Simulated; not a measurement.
**C2H4AlO (charge −1): density, localisation and related maps**

```xyz
8

C    -0.5209   -0.1239    0.4147
C    -0.6509   -1.3568   -0.1391
Al    0.3219   -0.5224   -1.6486
O     0.1192    0.8084   -0.3205
H    -1.1554   -2.1707    0.3871
H    -0.8801    0.2147    1.4080
H    -0.4451   -0.1503   -3.0408
H     1.8848   -0.8874   -1.9466
```

Geometry: PBE0-D3(BJ)/def2-SVPD.

All numbers below come from isolated molecule in a Gaussian basis; Kohn-Sham density functional theory, functional PBE0.

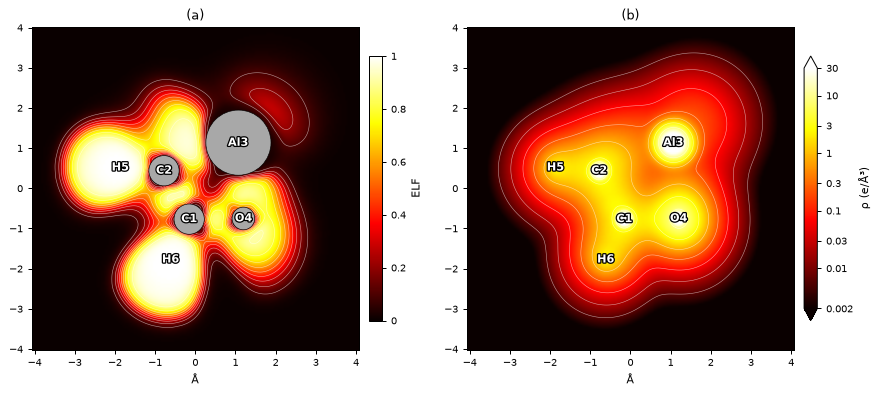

Figure 1. (a) electron localisation function; (b) total electron density on the plane of atoms C2, Al3 and O4. Grey discs cover the atomic cores in the ELF map.

**What does the map show?**

- Atoms in the plane: C, Al, O and H.
- C–O (1.35 Å): ρ is about 2.4 e/Å³ halfway, with its minimum of 2.1 e/Å³ about 0.5 Å from C; the ELF peaks at about 0.85 between the atoms: a shared but strongly polarised pair.
- C–C (1.36 Å): ρ is about 2.3 e/Å³ halfway; the ELF peaks at about 0.90 between the atoms (a covalent bond).
- Al–O (1.89 Å): ρ at the midpoint is about 0.62 e/Å³; the ELF peaks at about 0.90 in the valence shell of O, 0.6 Å from its nucleus, and is about 0.55 at the midpoint.
- C–Al (1.98 Å): ρ is about 0.61 e/Å³ halfway; the ELF peaks at about 0.90 between the atoms, as expected for a shared but strongly polarised pair.
- C–H (1.09 Å): ρ at the midpoint is about 1.9 e/Å³; the ELF climbs to about 1 towards the hydrogen, as it does in any bond to H: an ordinary covalent bond to hydrogen.
- The ELF also peaks beside O4, away from the bonds: lone-pair regions.

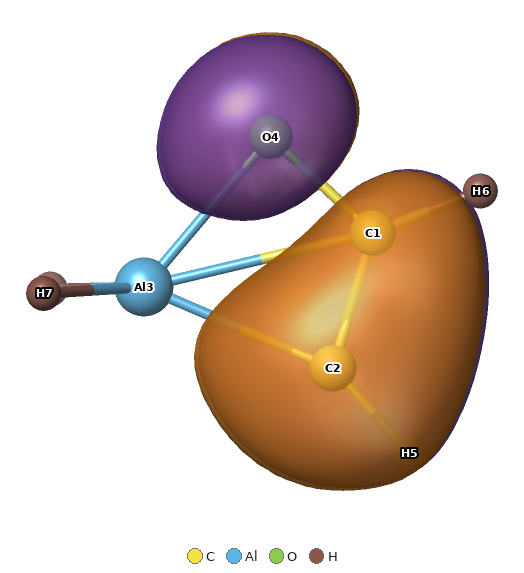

Figure 2. The HOMO at ±0.08 Å⁻³ᐟ² (orange and purple are the two phases), seen across its widest extent.

**What is the character of this orbital?**

It lies mainly on C2 (about 40 %), O4 (about 30 %) and C1 (about 20 %). Its energy is −1.09 eV.

Run time: the run behind this (8 atoms in its input) took 8.7 s of wall time on 2 threads of Intel Xeon at 2.5 GHz (Skylake/Cascade Lake). Launch command: `dft run input.yaml --threads 2 --pin off --max-ram 4350MiB --events-out events.jsonl --progress --plain --runs-dir runs`. The host was shared, and the program was a development build.
